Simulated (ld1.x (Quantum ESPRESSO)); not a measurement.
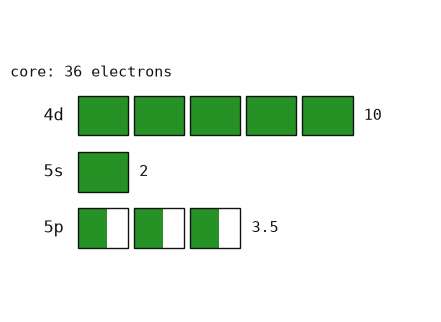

The valence shells of the reference configuration: a box for each of the 2l + 1 orbitals, shaded by the share of the shell that is filled, with the electron count at the right.

Te: pseudopotential generation

System: tellurium (Te, Z = 52), core [Kr], reference valence 4d10 5s2 5p3.5 (an ion of charge +0.5), valence charge 16.
Method: PAW potential, PBE, scalar-relativistic, made with ld1.x (Quantum ESPRESSO) 7.5.

### Input file
```
 &input
   title='Te', zed=52., rel=1, dft='PBE', iswitch=3,
   config='[Kr] 4d10 5s2 5p3.5',
   nld=3, rlderiv=1.95, eminld=-5.0, emaxld=5.0, deld=0.02
 /
 &inputp
   pseudotype=3, lpaw=.true., tm=.true., lloc=-1, rcloc=0.95,
   nlcc=.false.,
   which_augfun='GAUSS', rmatch_augfun=0.90,
   file_pseudopw='Te.UPF', file_wfcaegen='ae.wfc', file_wfcncgen='nc.wfc', file_beta='beta', file_chi='chi', file_wfcusgen='us.wfc'
 /
6
5S  1  0   2.00   0.00  1.25  1.65  0.0
5S  1  0   0.00  -1.00  1.25  1.65  0.0
5P  2  1   3.50   0.00  1.55  1.80  0.0
5P  2  1   0.00   4.05  1.55  1.80  0.0
4D  3  2  10.00   0.00  0.90  1.25  0.0
4D  3  2   0.00  -2.70  0.90  1.25  0.0
 &test
   configts(1)='4d10 5s2 5p3.5'
 /
```

Hardware: 1 CPU thread, shared host.

Run as:
```bash
ld1.x < Te.in > Te.out
```

### Log
```
     Program LD1 v.7.5
     --------------------------- All-electron run ----------------------------

     Te
     scalar relativistic calculation

     atomic number is 52.00
     dft =PBE   lsd =0 sic =0 latt =0  beta=0.20 tr2=1.0E-14
     Exchange-correlation= PBE
                           (   1   4   3   4   0   0   0)
     mesh =1245 r(mesh) =  99.36066 a.u. xmin = -7.00 dx = 0.01250
     1 Ry =  13.60569312 eV, c = 137.03599908

     n l     nl                  e(Ry)          e(Ha)          e(eV)
     1 0     1S 1( 2.00)     -2325.0328     -1162.5164    -31633.6830
     2 0     2S 1( 2.00)      -356.8142      -178.4071     -4854.7041
     2 1     2P 1( 6.00)      -320.3333      -160.1666     -4358.3565
     3 0     3S 1( 2.00)       -71.2638       -35.6319      -969.5927
     3 1     3P 1( 6.00)       -59.4065       -29.7033      -808.2669
     4 0     4S 1( 2.00)       -12.4013        -6.2006      -168.7278
     4 1     4P 1( 6.00)        -8.7278        -4.3639      -118.7479
     3 2     3D 1(10.00)       -41.4832       -20.7416      -564.4081
     4 2     4D 1(10.00)        -3.3796        -1.6898       -45.9822
     5 0     5S 1( 2.00)        -1.4066        -0.7033       -19.1379
     5 1     5P 1( 3.50)        -0.7121        -0.3560        -9.6880

     final scf error:  2.7E-15 reached in  25 iterations

     Etot =  -13588.683276 Ry,   -6794.341638 Ha, -184883.454599 eV

     Ekin =   14237.877067 Ry,    7118.938533 Ha,  193716.186096 eV
     Encl =  -32855.772411 Ry,  -16427.886206 Ha, -447025.556744 eV
     Eh   =    5379.998998 Ry,    2689.999499 Ha,   73198.615369 eV
     Exc  =    -350.786930 Ry,    -175.393465 Ha,   -4772.699319 eV

     normalization and overlap integrals

     s(1S/1S) =  1.000000  <r> =   0.0278  <r2> =    0.0010  r(max) =   0.0178
     s(2S/2S) =  1.000000  <r> =   0.1198  <r2> =    0.0169  r(max) =   0.1014
     s(2P/2P) =  1.000000  <r> =   0.1048  <r2> =    0.0134  r(max) =   0.0810
     s(3S/3S) =  1.000000  <r> =   0.3221  <r2> =    0.1186  r(max) =   0.2934
     s(3P/3P) =  1.000000  <r> =   0.3202  <r2> =    0.1189  r(max) =   0.2861
     s(4S/4S) =  1.000000  <r> =   0.7646  <r2> =    0.6607  r(max) =   0.7038
     s(4P/4P) =  1.000000  <r> =   0.8210  <r2> =    0.7687  r(max) =   0.7399
     s(3D/3D) =  1.000000  <r> =   0.2968  <r2> =    0.1043  r(max) =   0.2372
     s(4D/4D) =  1.000000  <r> =   0.9713  <r2> =    1.1091  r(max) =   0.8076
     s(5S/5S) =  1.000000  <r> =   2.0594  <r2> =    4.8042  r(max) =   1.7972
     s(5P/5P) =  1.000000  <r> =   2.5684  <r2> =    7.5796  r(max) =   2.1410

     ------------------------ End of All-electron run ------------------------

     --------------------- Generating PAW atomic setup --------------------

      Generating local potential from pseudized AE potential:
      Matching radius rcloc =   0.9500

      Local pseudo, rcloc= 0.950 Estimated cut-off energy=    27.40 Ry

      Computing core charge for PAW:

       r > 0.58 : true rho core
       r < 0.58 : rho core = a sin(br)/r    a=  32.64  b=   3.72

      Integrated core pseudo-charge :  11.92
      Wfc-us  5S rcutus= 1.647  Estimated cut-off energy=    15.73 Ry
      Wfc-us  5S rcutus= 1.647  Estimated cut-off energy=    16.20 Ry
      Wfc-us  5P rcutus= 1.820  Estimated cut-off energy=    21.66 Ry
      Wfc-us  5P rcutus= 1.820  Estimated cut-off energy=    30.24 Ry
      Wfc-us  4D rcutus= 1.251  Estimated cut-off energy=    75.22 Ry
      Wfc-us  4D rcutus= 1.251  Estimated cut-off energy=    78.59 Ry

     Required augmentation: GAUSS   radius:    0.900000
     Message from routine us2paw:
     GAUSS augmentation functions are ususally harder than BESSEL; use BESSEL instead unless you have discontinuity in local potential

     Estimated PAW energy = -511.691227 Ryd

     The PAW screened D coefficients
     1.17705     1.13333     0.00000     0.00000     0.00000     0.00000
     1.13333     1.09107     0.00000     0.00000     0.00000     0.00000
     0.00000     0.00000     0.62171     1.09484     0.00000     0.00000
     0.00000     0.00000     1.09484     1.97344     0.00000     0.00000
     0.00000     0.00000     0.00000     0.00000     0.19934     0.13328
     0.00000     0.00000     0.00000     0.00000     0.13328     0.08966

     The PAW descreened D coefficients (US)
     1.02888     0.91272     0.00000     0.00000     0.00000     0.00000
     0.91272     0.80722     0.00000     0.00000     0.00000     0.00000
     0.00000     0.00000     0.56318     0.03168     0.00000     0.00000
     0.00000     0.00000     0.03168    -0.90059     0.00000     0.00000
     0.00000     0.00000     0.00000     0.00000     6.44247     3.88500
     0.00000     0.00000     0.00000     0.00000     3.88500     2.34150

     ------------------- End of pseudopotential generation -------------------

     --------------------------- All-electron run ----------------------------

     Te
     scalar relativistic calculation

     atomic number is 52.00
     dft = SLA  PW   PBX  PBC   lsd =0 sic =0 latt =0  beta=0.20 tr2=1.0E-14
     Exchange-correlation=  SLA  PW   PBX  PBC
                           (   1   4   3   4   0   0   0)
     mesh =1245 r(mesh) =  99.36066 a.u. xmin = -7.00 dx = 0.01250
     1 Ry =  13.60569312 eV, c = 137.03599908

     n l     nl                  e(Ry)          e(Ha)          e(eV)
     1 0     1S 1( 2.00)     -2325.0328     -1162.5164    -31633.6830
     2 0     2S 1( 2.00)      -356.8142      -178.4071     -4854.7041
     2 1     2P 1( 6.00)      -320.3333      -160.1666     -4358.3565
     3 0     3S 1( 2.00)       -71.2638       -35.6319      -969.5927
     3 1     3P 1( 6.00)       -59.4065       -29.7033      -808.2669
     4 0     4S 1( 2.00)       -12.4013        -6.2006      -168.7278
     4 1     4P 1( 6.00)        -8.7278        -4.3639      -118.7479
     3 2     3D 1(10.00)       -41.4832       -20.7416      -564.4081
     4 2     4D 1(10.00)        -3.3796        -1.6898       -45.9822
     5 0     5S 1( 2.00)        -1.4066        -0.7033       -19.1379
     5 1     5P 1( 3.50)        -0.7121        -0.3560        -9.6880

     final scf error:  2.7E-15 reached in  25 iterations

     Etot =  -13588.683276 Ry,   -6794.341638 Ha, -184883.454599 eV

     Ekin =   14237.877067 Ry,    7118.938533 Ha,  193716.186096 eV
     Encl =  -32855.772411 Ry,  -16427.886206 Ha, -447025.556744 eV
     Eh   =    5379.998998 Ry,    2689.999499 Ha,   73198.615369 eV
     Exc  =    -350.786930 Ry,    -175.393465 Ha,   -4772.699319 eV

     normalization and overlap integrals

     s(1S/1S) =  1.000000  <r> =   0.0278  <r2> =    0.0010  r(max) =   0.0178
     s(2S/2S) =  1.000000  <r> =   0.1198  <r2> =    0.0169  r(max) =   0.1014
     s(2P/2P) =  1.000000  <r> =   0.1048  <r2> =    0.0134  r(max) =   0.0810
     s(3S/3S) =  1.000000  <r> =   0.3221  <r2> =    0.1186  r(max) =   0.2934
     s(3P/3P) =  1.000000  <r> =   0.3202  <r2> =    0.1189  r(max) =   0.2861
     s(4S/4S) =  1.000000  <r> =   0.7646  <r2> =    0.6607  r(max) =   0.7038
     s(4P/4P) =  1.000000  <r> =   0.8210  <r2> =    0.7687  r(max) =   0.7399
     s(3D/3D) =  1.000000  <r> =   0.2968  <r2> =    0.1043  r(max) =   0.2372
     s(4D/4D) =  1.000000  <r> =   0.9713  <r2> =    1.1091  r(max) =   0.8076
     s(5S/5S) =  1.000000  <r> =   2.0594  <r2> =    4.8042  r(max) =   1.7972
     s(5P/5P) =  1.000000  <r> =   2.5684  <r2> =    7.5796  r(max) =   2.1410

     ------------------------ End of All-electron run ------------------------

     Computing logarithmic derivative in   1.94941

       Warning: n=1, l=0 expected 0 nodes, found 1
       Setting wfc to zero for this iteration
       (This warning will only be printed once per wavefunction)

       Zero norm: self consistency problem; state:  2 (l=  0, j=0.0)
       Zero norm: self consistency problem; state:  2 (l=  0, j=0.0)

       Warning: n=2, l=1 expected 0 nodes, found 1
       Setting wfc to zero for this iteration
       (This warning will only be printed once per wavefunction)

       Zero norm: self consistency problem; state:  2 (l=  0, j=0.0)
       Zero norm: self consistency problem; state:  3 (l=  1, j=0.0)
       Zero norm: self consistency problem; state:  2 (l=  0, j=0.0)
       Zero norm: self consistency problem; state:  3 (l=  1, j=0.0)
       Zero norm: self consistency problem; state:  2 (l=  0, j=0.0)
       Zero norm: self consistency problem; state:  3 (l=  1, j=0.0)

       Warning: n=3, l=2 expected 0 nodes, found 2
       Setting wfc to zero for this iteration
       (This warning will only be printed once per wavefunction)

       Zero norm: self consistency problem; state:  1 (l=  2, j=0.0)
       Zero norm: self consistency problem; state:  2 (l=  0, j=0.0)
       Zero norm: self consistency problem; state:  3 (l=  1, j=0.0)
       Zero norm: self consistency problem; state:  1 (l=  2, j=0.0)

 %%%%%%%%%%%%%%%%%%%%%%%%%%%%%%%%%%%%%%%%%%%%%%%%%%%%%%%%%%%%%%%%%%%%%%%%%%%%%%
     Error in routine new_paw_hamiltonian (1):
     negative rho
 %%%%%%%%%%%%%%%%%%%%%%%%%%%%%%%%%%%%%%%%%%%%%%%%%%%%%%%%%%%%%%%%%%%%%%%%%%%%%%

     stopping ...
```

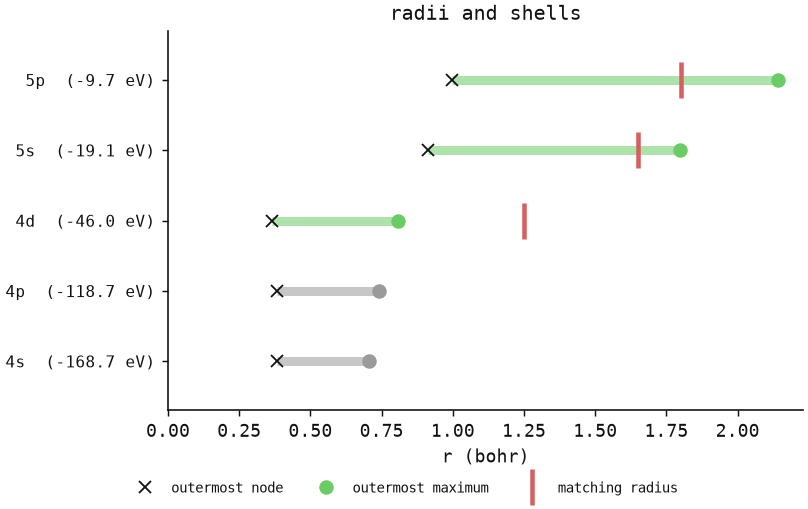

Outer shells of the all-electron reference atom: each bar runs from the outermost node (or the nucleus) to the outermost maximum of u(r); the tick is the radius chosen for the pseudo-wave. Shells without a tick have no pseudo-wave of their own. Levels, nodes and maxima are from ld1.x, scalar-relativistic.

- Radii against the shells: 4d: 1.25 bohr, outside the maximum; 5s: 1.65 bohr, between node and maximum; 5p: 1.80 bohr, between node and maximum.

### Outcome

- outcome: ended with an error
- wall time: 0.59 s

### What went wrong

The generator stopped with the message “new_paw_hamiltonian: negative rho”. In words: the spherical valence density built from the smooth waves and the augmentation charge turned negative at some radius.
